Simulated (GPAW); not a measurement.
# Charge redistribution in CaBr₂

CaBr₂ in the tetragonal space group P4₂/mnm, with a = 6.855 Å and c = 4.410 Å. Plotted is the density by PBE in GPAW (a 450 eV cutoff and 3 × 3 × 4 k-points) minus the superposed densities of free spherical atoms, in a plane that holds the shortest Br–Ca distance. The geometry is the one relaxed with PBE. Green marks more electrons than in the free atoms, pink fewer; grey discs hide the 0.65 Å about each nucleus in or near the plane.

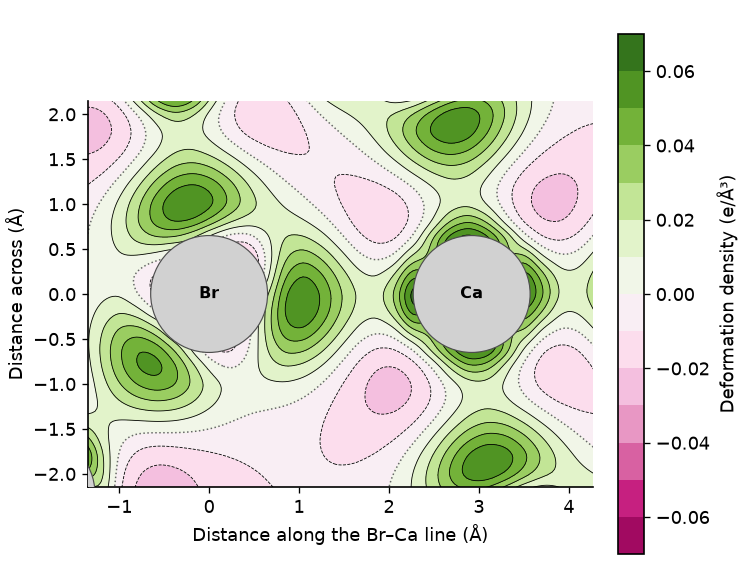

Br and Ca are 2.92 Å apart. Halfway between them the deformation density is 0.032 e/Å³. With so little density gathered halfway the bonding is mostly ionic. Counted over the region closer to an atom than to any other, the charges are Br −0.11 e and Ca +0.23 e (positive where electrons were lost). Whether CaBr₂ takes this structure at room conditions isn't tested here.

Unless a measurement is named, the values are calculated.

Cost of the run (GPAW, SCF and density, PBE, CaBr2, 6 atoms, k-mesh 4×3×3, cutoff 450 eV): 12 s of wall time on 4 MPI ranks of Arm Neoverse V1, shared host.
